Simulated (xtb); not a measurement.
**SiF3 (trifluorosilyl): GFN2-xTB**

Aim: a structure relaxation of SiF3 (trifluorosilyl). 

The calculation is run with xtb 6.7.1 later snapshot.

6 further runs of the same task are left out: 6 set aside as unsound or not needed.

**1. The structure to begin with**

SiF3 has 4 atoms, charge 0, and is taken as a doublet. SMILES: `F[Si](F)F`. All atoms were displaced at random from a relaxed shape. The run starts from this shape.

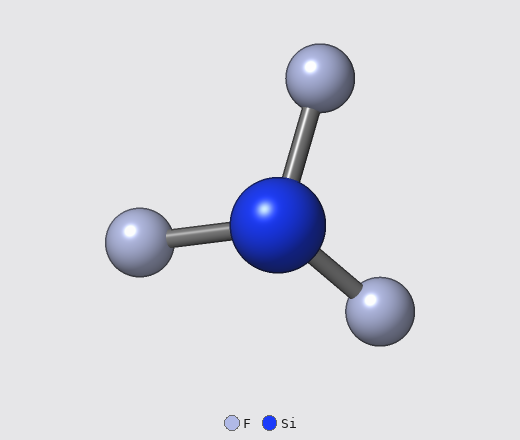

The structure, seen from a chosen angle (fluorine light blue, silicon blue).

**2. A structure relaxation at GFN2-xTB**

struc.tmol

```
$coord
      1.462610225938     -0.896467176261      2.198809729570  f
     -0.638632943817      0.352150463324      0.308195433665  si
     -1.912705194301     -1.766062447030     -1.128979078635  f
      0.865570154124      2.355656997914     -1.427366833714  f
$end
```

Command:

```bash
$ xtb struc.tmol --opt vtight --uhf 1 | tee xtb.out
```

Log:

```text
* xtb version 6.7.1
[...]
          :  # basis functions                  22          :
[...]
          :  # electrons                        25          :
[...]
          :  Hamiltonian                  GFN2-xTB          :
[...]
          :  net charge                          0          :
          :  unpaired electrons                  1          :
[...]
   *** convergence criteria satisfied after 11 iterations ***
[...]
   *** GEOMETRY OPTIMIZATION CONVERGED AFTER 13 ITERATIONS ***
[...]
   *** convergence criteria satisfied after 3 iterations ***
[...]
         ::                     SUMMARY                     ::
         :::::::::::::::::::::::::::::::::::::::::::::::::::::
         :: total energy             -16.029109584478 Eh    ::
         :: gradient norm              0.000042230407 Eh/a0 ::
         :: HOMO-LUMO gap              4.988910839064 eV    ::
         ::.................................................::
         :: SCC energy               -16.069868807004 Eh    ::
         :: -> isotropic ES            0.037832296573 Eh    ::
         :: -> anisotropic ES         -0.000243500873 Eh    ::
         :: -> anisotropic XC         -0.003767970527 Eh    ::
         :: -> dispersion             -0.001456568843 Eh    ::
         :: repulsion energy           0.040759222527 Eh    ::
         :: add. restraining           0.000000000000 Eh    ::
         :: total charge               0.000000000000 e     ::
         :::::::::::::::::::::::::::::::::::::::::::::::::::::
[...]
        13        1.0000           -0.3731984             -10.1552 (HOMO)
        14                         -0.1898593              -5.1663 (LUMO)
[...]
     #   Z          covCN         q      C6AA      α(0)
     1   9          0.705    -0.206    11.313     3.972
     2  14          2.115     0.619   173.776    28.095
     3   9          0.705    -0.206    11.313     3.972
     4   9          0.705    -0.206    11.314     3.972
[...]
     #   Z sym  total        # sym  WBO       # sym  WBO       # sym  WBO
 ---------------------------------------------------------------------------
     1   9      1.265 --     2      1.158
     2  14      3.474 --     1      1.158     3      1.158     4      1.158
     3   9      1.265 --     2      1.158
     4   9      1.265 --     2      1.158
 ---------------------------------------------------------------------------
[...]
molecular dipole:
                 x           y           z       tot (Debye)
 q only:       -0.518       0.374       0.414
   full:       -0.472       0.340       0.377       1.762
molecular quadrupole (traceless):
[...]
          | TOTAL ENERGY              -16.029109584478 Eh   |
          | GRADIENT NORM               0.000042230407 Eh/α |
          | HOMO-LUMO GAP               4.988910839064 eV   |
           -------------------------------------------------
[...]
```

Standard error:

```text
normal termination of xtb
```

Wall time 0.046 s (1 thread of Arm Neoverse V1, shared host).

Step by step:

| step | energy from the first frame kept (eV) |
| --- | --- |
| 0 | 0.0000 |
| 1 | -0.1516 |
| 2 | -0.2246 |
| 3 | -0.2295 |
| 4 | -0.2329 |
| 5 | -0.2350 |
| 6 | -0.2360 |
| 7 | -0.2363 |
| 8 | -0.2364 |
| 9 | -0.2364 |
| 10 | -0.2364 |
| 11 | -0.2365 |
| 12 | -0.2365 |

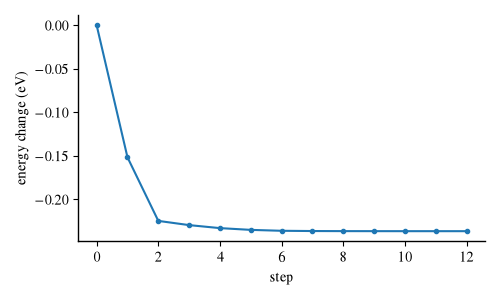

Energy along the run.

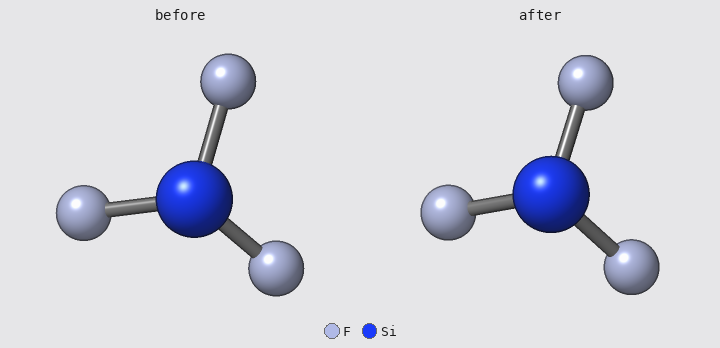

Before and after, at one scale.

After the run. Bond lengths: F1–Si2 1.591 Å, Si2–F3 1.591 Å, Si2–F4 1.591 Å. Angles: F1–Si2–F3 104.4°, F1–Si2–F4 104.4°, F3–Si2–F4 104.4°.

**3. What came out**

Level: GFN2-xTB.

| quantity | value |
| --- | --- |
| total energy at the end | -16.02911 Eh |
| dipole moment | 1.76 D |
| HOMO energy (partly filled) | -10.16 eV |
| LUMO energy | -5.17 eV |
| dispersion energy | -3.82 kJ/mol |
| mean polarisability (D4 model) | 40.0 bohr³ |

In words: At the final geometry: Bond lengths: F1–Si2 1.591 Å, Si2–F3 1.591 Å, Si2–F4 1.591 Å. Angles: F1–Si2–F3 104.4°, F1–Si2–F4 104.4°, F3–Si2–F4 104.4°. The optimisation took 13 steps and changed the energy by -0.236 eV.
